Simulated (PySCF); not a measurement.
Run report: ZnPH3F2, geometry relaxation

- system: ZnPH3F2
- method: PBE0-D3(BJ)/def2-SVPD geometry optimisation, gas phase (PySCF 2.14.0)

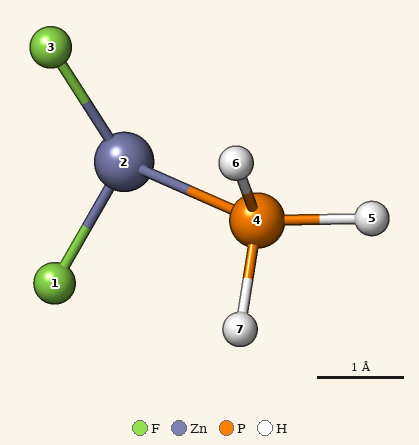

**Figure 1.** The starting structure (ball-and-stick view, seen at an oblique angle; atoms are numbered from 1 in the order of the input). Sticks mark near contacts.

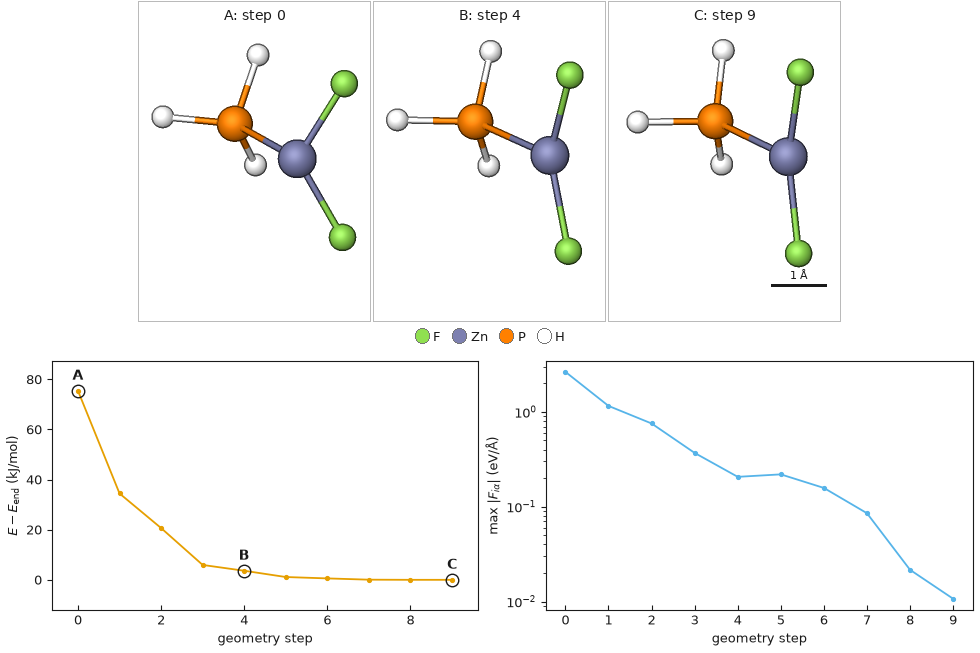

**Figure 2.** Frames of the relaxation (ball-and-stick view, seen at an oblique angle) above the curves, on which the letters mark them (steps are counted from 0).

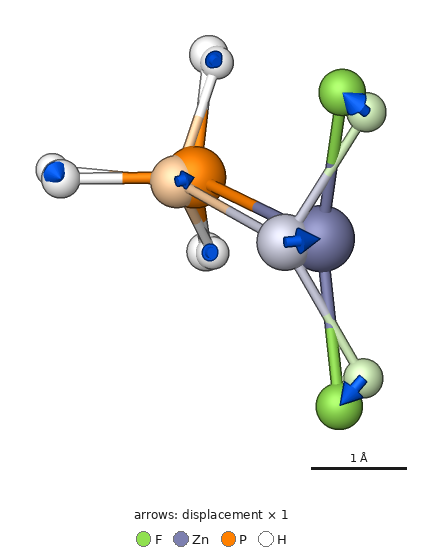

**Figure 3.** Start (faint) and end (solid) with the displacements as blue arrows, at true length (ball-and-stick view, seen at an oblique angle). The two geometries are laid on each other by the best rigid fit. Zn2 moves most after the best rigid fit: 0.41 Å. By element the largest moves are Zn 0.41 Å, F 0.39 Å, H 0.35 Å, P 0.21 Å. Distances before and after: F1–Zn2 1.697 → 1.787 Å, P4–H5 1.347 → 1.417 Å, Zn2–P4 2.484 → 2.538 Å, P4–H7 1.374 → 1.416 Å. Among the angles that change: F1–Zn2–F3 120.3° → 153.2°, Zn2–P4–H5 130.5° → 116.6°, Zn2–P4–H6 112.3° → 120.1°. Over 9 geometry steps the energy falls by 75.5 kJ/mol. The largest force component goes from 2.6 to 0.011 eV/Å. (Atoms are counted from 1 in the order of the input.)

The input that produced these results follows, with the program's output.

### The input
```
{"job": {"xc": "PBE0", "basis": "def2-SVPD", "d3": "d3bj", "grid": 2, "kind": "geom", "shake": 0.01}, "charge": 0, "multiplicity": 1, "parts": [{"atoms": "0-2", "charge": 0, "multiplicity": 1}, {"atoms": "3-6", "charge": 0, "multiplicity": 1}]}
F      0.787936    -0.892256    -1.033301
Zn     0.448312    -0.207048     0.481148
F     -1.123404     0.334403     0.846232
P      0.990763    -2.004076     2.107697
H      1.908793    -2.043743     3.093272
H     -0.127798    -2.392698     2.866245
H      1.253572    -3.221852     1.528310
```

The first line tells a small driver script what to run in PySCF; the rest is the geometry in Å.

Command:
```bash
OMP_NUM_THREADS=1 python <driver script> task.json out
```

### The program's output
```
step   0  E = -2321.21618518  max force = 0.051459
step   1  E = -2321.23179784  max force = 0.022497
step   2  E = -2321.23705397  max force = 0.014687
step   3  E = -2321.24266121  max force = 0.007182
step   4  E = -2321.24354429  max force = 0.004018
step   5  E = -2321.24449679  max force = 0.004266
step   6  E = -2321.24470710  max force = 0.003069
step   7  E = -2321.24489974  max force = 0.001662
step   8  E = -2321.24492241  max force = 0.000420
step   9  E = -2321.24492340  max force = 0.000207
optimisation converged
```

### Trajectory as extended XYZ (Å, eV, eV/Å), 10 frames, from step=0 to step=9
```
7
Properties=species:S:1:pos:R:3:forces:R:3 step=0 energy=-63163.50965
F     0.7879   -0.8923   -1.0333    1.2477  -1.0859  -2.6461
Zn    0.4483   -0.2071    0.4812    0.9806  -0.2608   1.4282
F    -1.1234    0.3344    0.8462   -2.3602   1.2879   1.0890
P     0.9908   -2.0041    2.1077   -1.2020   0.8753  -0.7657
H     1.9088   -2.0437    3.0933    1.3082   0.0043   1.3307
H    -0.1278   -2.3927    2.8662   -0.2307   0.0377   0.1077
H     1.2536   -3.2218    1.5283    0.2563  -0.8584  -0.5437
7
Properties=species:S:1:pos:R:3:forces:R:3 step=1 energy=-63163.93449
F     0.8945   -0.9417   -1.1676    0.1586   0.4429   0.8559
Zn    0.4248   -0.2252    0.4729   -1.1568  -0.5404  -0.8732
F    -1.2397    0.4279    0.9392    0.9730  -0.0625   0.0613
P     0.9864   -2.0106    2.1164   -0.3273   0.1486  -0.1464
H     1.9483   -2.0341    3.1336    0.3030   0.0667   0.2444
H    -0.1414   -2.3923    2.8819   -0.0276   0.0586  -0.0054
H     1.2654   -3.2514    1.5133    0.0770  -0.1139  -0.1366
7
Properties=species:S:1:pos:R:3:forces:R:3 step=2 energy=-63164.07752
F     0.9349   -0.9155   -1.1664    0.1506   0.2347   0.5415
Zn    0.3634   -0.2915    0.4511   -0.7552  -0.2594  -0.6518
F    -1.2114    0.4754    0.9540    0.5833  -0.0437   0.1105
P     0.9650   -2.0253    2.1131   -0.0313   0.0183   0.0079
H     1.9585   -1.9941    3.1209    0.0269   0.0523  -0.0130
H    -0.1480   -2.4062    2.9007    0.0138  -0.0063   0.0069
H     1.2759   -3.2701    1.5163    0.0121   0.0042  -0.0020
7
Properties=species:S:1:pos:R:3:forces:R:3 step=3 energy=-63164.23010
F     1.0469   -0.8443   -1.1233    0.3390  -0.1885  -0.3693
Zn    0.1904   -0.4523    0.3775    0.0105   0.0810  -0.0677
F    -1.1118    0.5694    1.0043   -0.3609   0.2652   0.3244
P     0.9061   -2.0595    2.0919    0.0885  -0.0905   0.0504
H     1.9528   -1.8693    3.0361   -0.1248   0.0062  -0.1100
H    -0.1400   -2.4614    2.9560    0.0612  -0.0800   0.0607
H     1.2939   -3.3098    1.5472   -0.0134   0.0066   0.1115
7
Properties=species:S:1:pos:R:3:forces:R:3 step=4 energy=-63164.25413
F     1.0679   -0.8388   -1.1315    0.1943  -0.1269  -0.1520
Zn    0.1705   -0.4536    0.3589   -0.0163   0.1421  -0.1164
F    -1.1126    0.5873    1.0221   -0.1703   0.1006   0.2066
P     0.8965   -2.0677    2.0862   -0.0006  -0.0976   0.0116
H     1.9454   -1.8497    3.0167   -0.0599   0.0222  -0.0658
H    -0.1274   -2.4819    2.9719    0.0495  -0.0447   0.0412
H     1.2981   -3.3230    1.5654    0.0033   0.0043   0.0749
7
Properties=species:S:1:pos:R:3:forces:R:3 step=5 energy=-63164.28005
F     1.1277   -0.8243   -1.1252   -0.0600  -0.0390   0.1002
Zn    0.1188   -0.4559    0.3131    0.0366   0.2194  -0.0883
F    -1.1004    0.6156    1.0781    0.0526  -0.1256  -0.0028
P     0.8624   -2.0911    2.0635   -0.1109  -0.1084  -0.0364
H     1.9209   -1.7906    2.9518    0.0381   0.0439   0.0046
H    -0.1000   -2.5280    3.0067    0.0138   0.0122   0.0161
H     1.3089   -3.3529    1.6016    0.0299  -0.0024   0.0066
7
Properties=species:S:1:pos:R:3:forces:R:3 step=6 energy=-63164.28577
F     1.1324   -0.8242   -1.1249   -0.0960   0.0041   0.1578
Zn    0.1246   -0.4328    0.3110    0.0011   0.1553  -0.0927
F    -1.1074    0.6094    1.1010    0.1108  -0.1358  -0.0454
P     0.8539   -2.0993    2.0545   -0.0895  -0.0748  -0.0281
H     1.9153   -1.7810    2.9333    0.0429   0.0341   0.0126
H    -0.0938   -2.5391    3.0113    0.0053   0.0188   0.0037
H     1.3132   -3.3603    1.6034    0.0254  -0.0017  -0.0080
7
Properties=species:S:1:pos:R:3:forces:R:3 step=7 energy=-63164.29101
F     1.1410   -0.8161   -1.1082   -0.0656   0.0207   0.0854
Zn    0.1183   -0.4067    0.3056   -0.0019   0.0472  -0.0302
F    -1.1044    0.5969    1.1468    0.0647  -0.0619  -0.0438
P     0.8365   -2.1148    2.0355   -0.0221  -0.0220  -0.0082
H     1.9061   -1.7569    2.8919    0.0164   0.0055   0.0074
H    -0.0824   -2.5583    3.0183   -0.0013   0.0105  -0.0008
H     1.3233   -3.3714    1.5998    0.0098   0.0001  -0.0099
7
Properties=species:S:1:pos:R:3:forces:R:3 step=8 energy=-63164.29163
F     1.1342   -0.8105   -1.1028   -0.0163   0.0109   0.0216
Zn    0.1186   -0.3972    0.3098   -0.0087   0.0039  -0.0089
F    -1.1050    0.5907    1.1595    0.0152  -0.0092  -0.0084
P     0.8353   -2.1186    2.0304    0.0068   0.0001   0.0002
H     1.9074   -1.7567    2.8837    0.0023  -0.0045   0.0003
H    -0.0792   -2.5624    3.0170    0.0004  -0.0007  -0.0019
H     1.3270   -3.3726    1.5921    0.0003  -0.0004  -0.0029
7
Properties=species:S:1:pos:R:3:forces:R:3 step=9 energy=-63164.29166
F     1.1288   -0.8033   -1.1004    0.0022   0.0027  -0.0061
Zn    0.1147   -0.3948    0.3125   -0.0045  -0.0031   0.0032
F    -1.1057    0.5898    1.1676   -0.0070   0.0069   0.0061
P     0.8367   -2.1205    2.0279    0.0107   0.0035   0.0013
H     1.9102   -1.7591    2.8799   -0.0005  -0.0054  -0.0019
H    -0.0754   -2.5664    3.0156    0.0005  -0.0037  -0.0011
H     1.3291   -3.3730    1.5864   -0.0014  -0.0008  -0.0014
```

### Key numbers

```json
{"quantity": "outcome", "value": "converged"}
{"quantity": "total energy", "value": "−2321.244923 hartree"}
{"quantity": "dipole moment", "value": "5.71 D"}
{"quantity": "point group", "value": "C1"}
{"quantity": "hardware", "value": "1 CPU thread, shared host"}
{"quantity": "wall time", "value": "43 s"}
{"quantity": "peak memory", "value": "0.61 GiB"}
```

Hardware used: one thread of Intel Xeon 6975P-C. The machine was shared with other jobs.
